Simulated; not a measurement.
**Geometry relaxation of Mg4O (part 1 of 5)**

The run: geometry relaxation of Mg4O (slab, 15 atoms in the cell). Method and program: DFT PBE+D3(BJ), scalar-relativistic, plane waves, PAW, no spin polarisation.

The structure derives from an entry of the Crystallography Open Database. The input holds or restrains some coordinates. It belongs to a series of runs on one base structure; here: 1 O3 a cell, tilted, over a hollow Mg-Mg-Mg site.

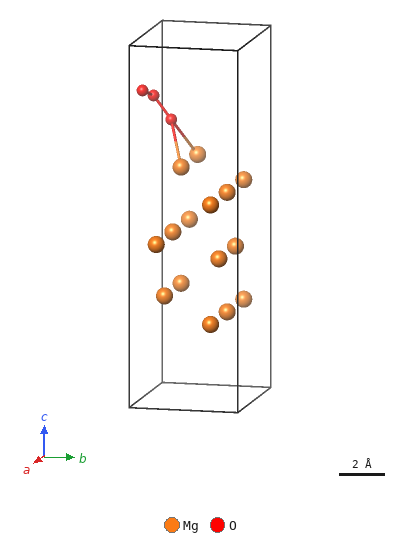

*The structure as given in the input (ball-and-stick view of the cell of the calculation, with the vacuum cut short, seen slightly off an axis).*

Results in brief

```json
{"quantity": "outcome", "value": "converged under the restraints of the input"}
{"quantity": "electrons treated", "value": "138"}
{"quantity": "free energy", "value": "−24792.9780 eV"}
{"quantity": "work function, top face", "value": "2.82 eV"}
{"quantity": "work function, bottom face", "value": "3.75 eV"}
{"quantity": "Fermi energy", "value": "0.022 eV"}
{"quantity": "gap on the k-point mesh", "value": "none (metallic)"}
{"quantity": "final volume", "value": "824.12 Å³"}
{"quantity": "work function (upper face)", "value": "2.82 eV"}
{"quantity": "largest force (length of the vector) at the end, held atoms and coordinates included", "value": "0.412 eV/Å"}
{"quantity": "hardware", "value": "4 threads of Arm Neoverse V1, 24 GiB of memory available, shared host"}
{"quantity": "wall time", "value": "13 min (CPU time 51 min)"}
{"quantity": "peak memory", "value": "1.7 GiB"}
```

Notes

The program warns: the exchange-correlation potential is rough where the density is thin.

Input file
```yaml
crystal:
  lattice:
    - [6.2975027379, 0.0, 0.0]
    - [0.0, 5.0545862331, 0.0]
    - [0.0, 0.0, 25.8903635767]
  atoms:
    - { symbol: Mg, position: [0.5, 0.75, 0.3089952745] }
    - { symbol: Mg, position: [0.0, 0.75, 0.3089952745] }
    - { symbol: Mg, position: [0.75, 0.25, 0.344103558] }
    - { symbol: Mg, position: [0.25, 0.25, 0.344103558] }
    - { symbol: Mg, position: [0.75, 0.75, 0.4143201251] }
    - { symbol: Mg, position: [0.25, 0.75, 0.4143201251] }
    - { symbol: Mg, position: [0.0, 0.25, 0.4465287002] }
    - { symbol: Mg, position: [0.5, 0.25, 0.4465287002] }
    - { symbol: Mg, position: [0.0, 0.75, 0.5211658678] }
    - { symbol: Mg, position: [0.5, 0.75, 0.5211658678] }
    - { symbol: Mg, position: [0.25, 0.25, 0.550382991] }
    - { symbol: Mg, position: [0.75, 0.25, 0.550382991] }
    - { symbol: O, position: [0.0, 0.0833333333, 0.6222243923] }
    - { symbol: O, position: [0.0255956765, -0.0717760047, 0.6646957928] }
    - { symbol: O, position: [0.2055411775, -0.1187425598, 0.68122704] }
basis:
  ecutwfc: 420
kpoints:
  mp_grid: { grid: [3, 4, 1] }
hamiltonian:
  xc: pbe
  dispersion: d3bj
scf:
  occupations: { method: gaussian, width: 0.1 }
output:
  forces: true
  eigenvalues: true
  write_density: true
  write_potential: true
  elf: true
  volumetric_format: npy
relax:
  adjacent_minimum: "off"
  f_tol: 0.04
  max_steps: 100
  constraints: [{ sites: [0, 1, 2, 3, 4, 5] }]
efield:
  axis: 3
  dipole_correction: true
  ramp_width: 0.04
```

Launched with:
```bash
dft run input.yaml --threads 4 --pin off --max-ram 10240MiB --backend cpu --events-out ev --progress --plain --runs-dir out
```

What the program printed
```
Engine: dft, aarch64-unknown-linux-gnu
Pseudopotentials: kind: paw
Pseudopotential: Mg, paw, valence charge 10, recommended cutoff 420 eV (normal), Mg.paw
Pseudopotential: O, paw, valence charge 6, recommended cutoff 420 eV (normal), O.paw
Functional definition: PBE
  parameter kappa = 0.804
  parameter beta = 0.06672455060314922
  exchange = pbe_x(kappa = kappa, mu = beta*pi^2/3)
  correlation = pbe_c(beta = beta)
Crystal: 15 atoms, lattice volume = 824.123 Å³
Basis set: ecut = 420 eV, 16171 PW (Γ), exchange–correlation on 90×72×360 points (8 copies of the dense FFT grid, shifted against one another)
Bands: 84, of which v1, the nominal top of the filled ones, is band 69 counted from 1 (68 counted from 0)
Symmetry: 1 space group operations
Space group: P1 (ITA 1), of the structure as read, at distance tolerance 9.4e-5 Å
k-points: 7 of 12 (time reversal used)
Non-local potential: Mg, projectors of the file, l = 0: 3, l = 1: 2, l = 2: 1
Non-local potential: O, projectors of the file, l = 0: 2, l = 1: 2, l = 2: 1
PAW form: soft (Blöchl's): semilocal exchange-correlation on the pseudo side does not see the compensation charge
PAW one-centre angular grid: Mg, 110 points (default); XC on 64 Gauss nodes
PAW one-centre angular grid: O, 110 points (default); XC on 64 Gauss nodes
Initial density: superposition of atomic densities (neutral atoms: chi_scale 0, normalization atom), corrected by the library's trained network
Initial wavefunctions: pseudopotential atomic-orbital guess
Functional: x = pbe(κ = 0.804, μ = 0.2195149727645171), c = pbe(β = 0.06672455060314922)
SCF iter   1: F=—  HF=-24780.948419 eV  |F-HF|=—  |Δ(HF+E_count)|=         —  Δρ=2.06e-2  dr2=1.21e1  ethr=1.77e-3  p=-0.290 e·Å  D=-6.38e-2 V/Å  ΔV_dip=1.65 eV  dr2_dipole=4.32e0  V_vac-E_F(+/−)=5.47/3.82 eV  ⟨swp⟩=15.4  Hψ=3550  notcnv=0  defer=9
efield: sawtooth ramp at fractional position 0.9751 (placed from the atoms, in the widest stretch of the axis that holds none; the zero of the levels goes with the place), width 0.0400; the density the first Hamiltonian is built on has a dipole p = -0.290 e·Å; the dipole correction subtracts the counter field D = -6.38e-2 V/Å, which shifts the + side's vacuum level by +1.65 eV against the − side's; the planar-averaged density in the ramp window peaks in size at 2.5e-5 e/Å³
preconditioner: auto → LDOS  [metal: Δε(μ)=0.081 eV  Ē_g=5.847 eV  σ=0.100 eV  W_gap=0.40  n_scr=122 (ndim 8)  ℏωp=7.8 eV  f_vac=0.574  D(μ)=8.16/eV (n_scr^D=34)  β→1.0]
SCF iter   2: F=—  HF=-24780.773020 eV  |F-HF|=—  |Δ(HF+E_count)|=   1.75e-1  Δρ=1.85e-2  dr2=8.74e0  ethr=1.77e-3  p=-0.455 e·Å  D=-9.99e-2 V/Å  ΔV_dip=2.59 eV  dr2_dipole=3.10e0  V_vac-E_F(+/−)=6.18/3.59 eV  ⟨swp⟩=2.0  Hψ=850  notcnv=0  defer=48
SCF iter   3: F=—  HF=-24780.703746 eV  |F-HF|=—  |Δ(HF+E_count)|=   6.93e-2  Δρ=1.09e-2  dr2=3.56e0  ethr=1.77e-3  p=-0.383 e·Å  D=-8.41e-2 V/Å  ΔV_dip=2.18 eV  dr2_dipole=1.27e0  V_vac-E_F(+/−)=5.82/3.64 eV  ⟨swp⟩=2.0  Hψ=714  notcnv=0  defer=47
SCF iter   4: F=—  HF=-24780.621659 eV  |F-HF|=—  |Δ(HF+E_count)|=   8.21e-2  Δρ=5.20e-3  dr2=8.09e-1  ethr=1.77e-3  p=-0.360 e·Å  D=-7.91e-2 V/Å  ΔV_dip=2.05 eV  dr2_dipole=2.75e-1  V_vac-E_F(+/−)=5.72/3.68 eV  ⟨swp⟩=1.0  Hψ=642  notcnv=0  defer=33
SCF iter   5: F=—  HF=-24780.658684 eV  |F-HF|=—  |Δ(HF+E_count)|=   3.70e-2  Δρ=9.60e-3  dr2=2.70e0  ethr=5.86e-4  p=-0.328 e·Å  D=-7.19e-2 V/Å  ΔV_dip=1.86 eV  dr2_dipole=9.75e-1  V_vac-E_F(+/−)=5.61/3.74 eV  ⟨swp⟩=1.9  Hψ=580  notcnv=0  defer=42  recentre
SCF iter   6: F=—  HF=-24780.619902 eV  |F-HF|=—  |Δ(HF+E_count)|=   3.88e-2  Δρ=1.23e-3  dr2=2.72e-2  ethr=5.86e-4  p=-0.350 e·Å  D=-7.68e-2 V/Å  ΔV_dip=1.99 eV  dr2_dipole=7.69e-3  V_vac-E_F(+/−)=5.68/3.69 eV  ⟨swp⟩=1.0  Hψ=642  notcnv=0  defer=40
SCF iter   7: F=—  HF=-24780.620308 eV  |F-HF|=—  |Δ(HF+E_count)|=   4.05e-4  Δρ=5.63e-4  dr2=4.97e-3  ethr=1.97e-5  p=-0.346 e·Å  D=-7.60e-2 V/Å  ΔV_dip=1.97 eV  dr2_dipole=1.49e-3  V_vac-E_F(+/−)=5.66/3.70 eV  ⟨swp⟩=2.0  Hψ=643  notcnv=0  defer=41
SCF iter   8: F=—  HF=-24780.621202 eV  |F-HF|=—  |Δ(HF+E_count)|=   8.95e-4  Δρ=1.04e-3  dr2=2.89e-2  ethr=3.60e-6  p=-0.349 e·Å  D=-7.66e-2 V/Å  ΔV_dip=1.98 eV  dr2_dipole=9.75e-3  V_vac-E_F(+/−)=5.67/3.69 eV  ⟨swp⟩=2.0  Hψ=649  notcnv=0  defer=41  recentre
SCF iter   9: F=—  HF=-24780.620981 eV  |F-HF|=—  |Δ(HF+E_count)|=   2.21e-4  Δρ=6.99e-4  dr2=1.22e-2  ethr=3.60e-6  p=-0.348 e·Å  D=-7.64e-2 V/Å  ΔV_dip=1.98 eV  dr2_dipole=4.01e-3  V_vac-E_F(+/−)=5.67/3.69 eV  ⟨swp⟩=1.0  Hψ=537  notcnv=0  defer=41
SCF iter  10: F=—  HF=-24780.620951 eV  |F-HF|=—  |Δ(HF+E_count)|=   3.00e-5  Δρ=2.89e-4  dr2=2.14e-3  ethr=3.60e-6  p=-0.346 e·Å  D=-7.61e-2 V/Å  ΔV_dip=1.97 eV  dr2_dipole=7.33e-4  V_vac-E_F(+/−)=5.67/3.70 eV  ⟨swp⟩=1.0  Hψ=537  notcnv=0  defer=41
SCF iter  11: F=—  HF=-24780.620913 eV  |F-HF|=—  |Δ(HF+E_count)|=   3.82e-5  Δρ=2.15e-4  dr2=1.34e-3  ethr=1.55e-6  p=-0.347 e·Å  D=-7.62e-2 V/Å  ΔV_dip=1.97 eV  dr2_dipole=4.67e-4  V_vac-E_F(+/−)=5.67/3.70 eV  ⟨swp⟩=1.4  Hψ=540  notcnv=0  defer=41
SCF iter  12: F=—  HF=-24780.620970 eV  |F-HF|=—  |Δ(HF+E_count)|=   5.70e-5  Δρ=5.42e-5  dr2=7.37e-5  ethr=9.69e-7  p=-0.347 e·Å  D=-7.63e-2 V/Å  ΔV_dip=1.98 eV  dr2_dipole=2.24e-5  V_vac-E_F(+/−)=5.67/3.70 eV  ⟨swp⟩=1.1  Hψ=538  notcnv=0  defer=41
SCF iter  13: F=-24780.620977 eV  HF=-24780.620976 eV  |F-HF|=6.71e-7  |Δ(HF+E_count)|=   5.91e-6  Δρ=6.17e-6  dr2=5.35e-7  ethr=2.90e-8  p=-0.348 e·Å  D=-7.63e-2 V/Å  ΔV_dip=1.98 eV  dr2_dipole=1.40e-8  V_vac-E_F(+/−)=5.67/3.69 eV  ⟨swp⟩=24.4  Hψ=5322  notcnv=0
SCF 1 converged in 13 iterations: F = -24780.620977 eV  dr2 = 5.35e-7
  greatest PAW one-centre occupation: 1.000 electrons in one spin orbital (limit 2), on the Mg atom at site 7 (counted from 0), in its partial waves of l = 0
relax step   1: F+E_penalty+E_count = -24780.62097654 eV  Δ(F+E_penalty+E_count) = +0.000e0 eV  max|allowed force component| = 2.877e0 eV/Å  Δτ_max = 0.0000 Å  (13 SCF iters, dr2 threshold 4.00e-5 eV, accepted)
Initial density: handed on by an earlier stage of this run
Initial wavefunctions: those handed on with the density
SCF iter   1: F=—  HF=-24781.659662 eV  |F-HF|=—  |Δ(HF+E_count)|=         —  Δρ=2.68e-2  dr2=9.49e0  ethr=3.10e-3  p=-0.348 e·Å  D=-7.63e-2 V/Å  ΔV_dip=1.98 eV  dr2_dipole=2.73e0  V_vac-E_F(+/−)=5.73/3.76 eV  ⟨swp⟩=4.9  Hψ=1473  notcnv=0  defer=27
efield: sawtooth ramp at fractional position 0.9751 (handed on by an earlier solve), width 0.0400; the density the first Hamiltonian is built on has a dipole p = -0.348 e·Å; the dipole correction subtracts the counter field D = -7.63e-2 V/Å, which shifts the + side's vacuum level by +1.98 eV against the − side's; the planar-averaged density in the ramp window peaks in size at 7.8e-7 e/Å³
preconditioner: auto → LDOS  [metal: Δε(μ)=0.047 eV  Ē_g=5.770 eV  σ=0.100 eV  W_gap=0.26  n_scr=122 (ndim 8)  ℏωp=7.8 eV  f_vac=0.573  D(μ)=7.87/eV (n_scr^D=30)  β→1.0]
SCF iter   2: F=—  HF=-24782.119542 eV  |F-HF|=—  |Δ(HF+E_count)|=   4.60e-1  Δρ=2.73e-2  dr2=1.79e1  ethr=3.10e-3  p=-0.498 e·Å  D=-1.09e-1 V/Å  ΔV_dip=2.83 eV  dr2_dipole=6.05e0  V_vac-E_F(+/−)=6.35/3.52 eV  ⟨swp⟩=2.0  Hψ=877  notcnv=0  defer=54
SCF iter   3: F=—  HF=-24781.348503 eV  |F-HF|=—  |Δ(HF+E_count)|=   7.71e-1  Δρ=8.10e-3  dr2=1.76e0  ethr=3.10e-3  p=-0.374 e·Å  D=-8.22e-2 V/Å  ΔV_dip=2.13 eV  dr2_dipole=6.13e-1  V_vac-E_F(+/−)=5.77/3.64 eV  ⟨swp⟩=2.0  Hψ=779  notcnv=0  defer=48
SCF iter   4: F=—  HF=-24781.307357 eV  |F-HF|=—  |Δ(HF+E_count)|=   4.11e-2  Δρ=3.20e-3  dr2=1.20e-1  ethr=1.28e-3  p=-0.360 e·Å  D=-7.90e-2 V/Å  ΔV_dip=2.05 eV  dr2_dipole=2.59e-2  V_vac-E_F(+/−)=5.75/3.70 eV  ⟨swp⟩=1.4  Hψ=687  notcnv=0  defer=51
SCF iter   5: F=—  HF=-24781.309168 eV  |F-HF|=—  |Δ(HF+E_count)|=   1.81e-3  Δρ=1.66e-3  dr2=6.40e-2  ethr=8.67e-5  p=-0.365 e·Å  D=-8.01e-2 V/Å  ΔV_dip=2.07 eV  dr2_dipole=1.92e-2  V_vac-E_F(+/−)=5.76/3.69 eV  ⟨swp⟩=2.0  Hψ=611  notcnv=0  defer=51
SCF iter   6: F=—  HF=-24781.309072 eV  |F-HF|=—  |Δ(HF+E_count)|=   9.57e-5  Δρ=1.48e-3  dr2=6.29e-2  ethr=4.64e-5  p=-0.365 e·Å  D=-8.01e-2 V/Å  ΔV_dip=2.07 eV  dr2_dipole=2.24e-2  V_vac-E_F(+/−)=5.76/3.69 eV  ⟨swp⟩=1.1  Hψ=543  notcnv=0  defer=51
SCF iter   7: F=—  HF=-24781.307887 eV  |F-HF|=—  |Δ(HF+E_count)|=   1.18e-3  Δρ=7.06e-4  dr2=1.25e-2  ethr=4.56e-5  p=-0.362 e·Å  D=-7.96e-2 V/Å  ΔV_dip=2.06 eV  dr2_dipole=4.13e-3  V_vac-E_F(+/−)=5.75/3.69 eV  ⟨swp⟩=1.0  Hψ=537  notcnv=0  defer=51
SCF iter   8: F=—  HF=-24781.307516 eV  |F-HF|=—  |Δ(HF+E_count)|=   3.71e-4  Δρ=2.03e-4  dr2=9.99e-4  ethr=9.06e-6  p=-0.361 e·Å  D=-7.93e-2 V/Å  ΔV_dip=2.05 eV  dr2_dipole=3.35e-4  V_vac-E_F(+/−)=5.75/3.70 eV  ⟨swp⟩=1.9  Hψ=559  notcnv=0  defer=51
SCF iter   9: F=—  HF=-24781.307463 eV  |F-HF|=—  |Δ(HF+E_count)|=   5.25e-5  Δρ=9.38e-5  dr2=1.59e-4  ethr=7.24e-7  p=-0.360 e·Å  D=-7.91e-2 V/Å  ΔV_dip=2.05 eV  dr2_dipole=4.38e-5  V_vac-E_F(+/−)=5.75/3.70 eV  ⟨swp⟩=2.0  Hψ=659  notcnv=0  defer=51
SCF iter  10: F=-24781.307428 eV  HF=-24781.307454 eV  |F-HF|=2.60e-5  |Δ(HF+E_count)|=   8.86e-6  Δρ=4.59e-5  dr2=3.95e-5  ethr=7.25e-8  p=-0.360 e·Å  D=-7.90e-2 V/Å  ΔV_dip=2.05 eV  dr2_dipole=1.23e-5  V_vac-E_F(+/−)=5.74/3.70 eV  ⟨swp⟩=22.9  Hψ=5012  notcnv=0
SCF 2 converged in 10 iterations: F = -24781.307428 eV  dr2 = 3.95e-5
[... from here on the iterations of each SCF are left out, up to the last one ...]
relax step   2: F+E_penalty+E_count = -24781.30742836 eV  Δ(F+E_penalty+E_count) = -6.865e-1 eV  max|allowed force component| = 3.022e0 eV/Å  Δτ_max = 0.1968 Å  (10 SCF iters, dr2 threshold 1.00e-4 eV, accepted)
[... from here on the SCF iterations and repeated set-up lines of each step are left out, up to the last step ...]
SCF 3 converged in 10 iterations: F = -24781.801427 eV  dr2 = 9.14e-6
relax step   3: F+E_penalty+E_count = -24781.80142733 eV  Δ(F+E_penalty+E_count) = -4.940e-1 eV  max|allowed force component| = 2.939e0 eV/Å  Δτ_max = 0.1948 Å  (10 SCF iters, dr2 threshold 1.00e-4 eV, accepted)
SCF 4 converged in 9 iterations: F = -24782.319978 eV  dr2 = 7.70e-6
relax step   4: F+E_penalty+E_count = -24782.31997842 eV  Δ(F+E_penalty+E_count) = -5.186e-1 eV  max|allowed force component| = 1.855e0 eV/Å  Δτ_max = 0.1942 Å  (9 SCF iters, dr2 threshold 1.00e-4 eV, accepted)
SCF 5 converged in 9 iterations: F = -24782.784227 eV  dr2 = 1.14e-5
relax step   5: F+E_penalty+E_count = -24782.78422687 eV  Δ(F+E_penalty+E_count) = -4.642e-1 eV  max|allowed force component| = 1.705e0 eV/Å  Δτ_max = 0.1946 Å  (9 SCF iters, dr2 threshold 1.00e-4 eV, accepted)
SCF 6 converged in 10 iterations: F = -24783.248408 eV  dr2 = 1.44e-5
relax step   6: F+E_penalty+E_count = -24783.24840837 eV  Δ(F+E_penalty+E_count) = -4.642e-1 eV  max|allowed force component| = 1.848e0 eV/Å  Δτ_max = 0.1922 Å  (10 SCF iters, dr2 threshold 1.00e-4 eV, accepted)
SCF 7 converged in 11 iterations: F = -24783.721791 eV  dr2 = 5.87e-5
relax step   7: F+E_penalty+E_count = -24783.72179090 eV  Δ(F+E_penalty+E_count) = -4.734e-1 eV  max|allowed force component| = 1.571e0 eV/Å  Δτ_max = 0.1965 Å  (11 SCF iters, dr2 threshold 1.00e-4 eV, accepted)
SCF 8 converged in 12 iterations: F = -24784.067030 eV  dr2 = 1.35e-6
relax step   8: F+E_penalty+E_count = -24784.06703019 eV  Δ(F+E_penalty+E_count) = -3.452e-1 eV  max|allowed force component| = 8.009e-1 eV/Å  Δτ_max = 0.1996 Å  (12 SCF iters, dr2 threshold 1.00e-4 eV, accepted)
SCF 9 converged in 11 iterations: F = -24784.415340 eV  dr2 = 1.36e-5
relax step   9: F+E_penalty+E_count = -24784.41534023 eV  Δ(F+E_penalty+E_count) = -3.483e-1 eV  max|allowed force component| = 1.052e0 eV/Å  Δτ_max = 0.1903 Å  (11 SCF iters, dr2 threshold 1.00e-4 eV, accepted)
SCF 10 converged in 13 iterations: F = -24784.824166 eV  dr2 = 4.05e-5
relax step  10: F+E_penalty+E_count = -24784.82416559 eV  Δ(F+E_penalty+E_count) = -4.088e-1 eV  max|allowed force component| = 1.186e0 eV/Å  Δτ_max = 0.1952 Å  (13 SCF iters, dr2 threshold 1.00e-4 eV, accepted)
SCF 11 converged in 11 iterations: F = -24785.199047 eV  dr2 = 3.22e-5
relax step  11: F+E_penalty+E_count = -24785.19904682 eV  Δ(F+E_penalty+E_count) = -3.749e-1 eV  max|allowed force component| = 7.942e-1 eV/Å  Δτ_max = 0.1951 Å  (11 SCF iters, dr2 threshold 1.00e-4 eV, accepted)
SCF 12 converged in 9 iterations: F = -24785.501896 eV  dr2 = 5.58e-5
relax step  12: F+E_penalty+E_count = -24785.50189568 eV  Δ(F+E_penalty+E_count) = -3.028e-1 eV  max|allowed force component| = 6.224e-1 eV/Å  Δτ_max = 0.1950 Å  (9 SCF iters, dr2 threshold 1.00e-4 eV, accepted)
SCF 13 converged in 9 iterations: F = -24785.729688 eV  dr2 = 2.26e-5
relax step  13: F+E_penalty+E_count = -24785.72968822 eV  Δ(F+E_penalty+E_count) = -2.278e-1 eV  max|allowed force component| = 8.139e-1 eV/Å  Δτ_max = 0.1910 Å  (9 SCF iters, dr2 threshold 1.00e-4 eV, accepted)
SCF 14 converged in 7 iterations: F = -24785.979382 eV  dr2 = 1.37e-5
relax step  14: F+E_penalty+E_count = -24785.97938224 eV  Δ(F+E_penalty+E_count) = -2.497e-1 eV  max|allowed force component| = 1.136e0 eV/Å  Δτ_max = 0.1945 Å  (7 SCF iters, dr2 threshold 1.00e-4 eV, accepted)
SCF 15 converged in 5 iterations: F = -24786.345492 eV  dr2 = 5.01e-5
relax step  15: F+E_penalty+E_count = -24786.34549218 eV  Δ(F+E_penalty+E_count) = -3.661e-1 eV  max|allowed force component| = 8.168e-1 eV/Å  Δτ_max = 0.1955 Å  (5 SCF iters, dr2 threshold 1.00e-4 eV, accepted)
SCF 16 converged in 5 iterations: F = -24786.818503 eV  dr2 = 4.96e-5
relax step  16: F+E_penalty+E_count = -24786.81850338 eV  Δ(F+E_penalty+E_count) = -4.730e-1 eV  max|allowed force component| = 1.007e0 eV/Å  Δτ_max = 0.1951 Å  (5 SCF iters, dr2 threshold 1.00e-4 eV, accepted)
SCF 17 converged in 5 iterations: F = -24787.256491 eV  dr2 = 6.13e-5
relax step  17: F+E_penalty+E_count = -24787.25649101 eV  Δ(F+E_penalty+E_count) = -4.380e-1 eV  max|allowed force component| = 9.721e-1 eV/Å  Δτ_max = 0.1950 Å  (5 SCF iters, dr2 threshold 1.00e-4 eV, accepted)
SCF 18 converged in 5 iterations: F = -24787.550805 eV  dr2 = 1.30e-5
relax step  18: F+E_penalty+E_count = -24787.55080462 eV  Δ(F+E_penalty+E_count) = -2.943e-1 eV  max|allowed force component| = 6.033e-1 eV/Å  Δτ_max = 0.1951 Å  (5 SCF iters, dr2 threshold 1.00e-4 eV, accepted)
SCF 19 converged in 5 iterations: F = -24787.717903 eV  dr2 = 9.04e-5
relax step  19: F+E_penalty+E_count = -24787.71790278 eV  Δ(F+E_penalty+E_count) = -1.671e-1 eV  max|allowed force component| = 4.458e-1 eV/Å  Δτ_max = 0.1947 Å  (5 SCF iters, dr2 threshold 1.00e-4 eV, accepted)
SCF 20 converged in 8 iterations: F = -24787.957296 eV  dr2 = 2.53e-5
relax step  20: F+E_penalty+E_count = -24787.95729626 eV  Δ(F+E_penalty+E_count) = -2.394e-1 eV  max|allowed force component| = 1.249e0 eV/Å  Δτ_max = 0.1966 Å  (8 SCF iters, dr2 threshold 7.66e-5 eV, accepted)
SCF 21 converged in 8 iterations: F = -24788.554241 eV  dr2 = 8.26e-5
relax step  21: F+E_penalty+E_count = -24788.55424050 eV  Δ(F+E_penalty+E_count) = -5.969e-1 eV  max|allowed force component| = 2.822e0 eV/Å  Δτ_max = 0.1945 Å  (8 SCF iters, dr2 threshold 1.00e-4 eV, accepted)
SCF 22 converged in 8 iterations: F = -24789.587351 eV  dr2 = 3.28e-5
relax step  22: F+E_penalty+E_count = -24789.58735103 eV  Δ(F+E_penalty+E_count) = -1.033e0 eV  max|allowed force component| = 2.720e0 eV/Å  Δτ_max = 0.1944 Å  (8 SCF iters, dr2 threshold 1.00e-4 eV, accepted)
SCF 23 converged in 6 iterations: F = -24790.238407 eV  dr2 = 4.33e-5
```
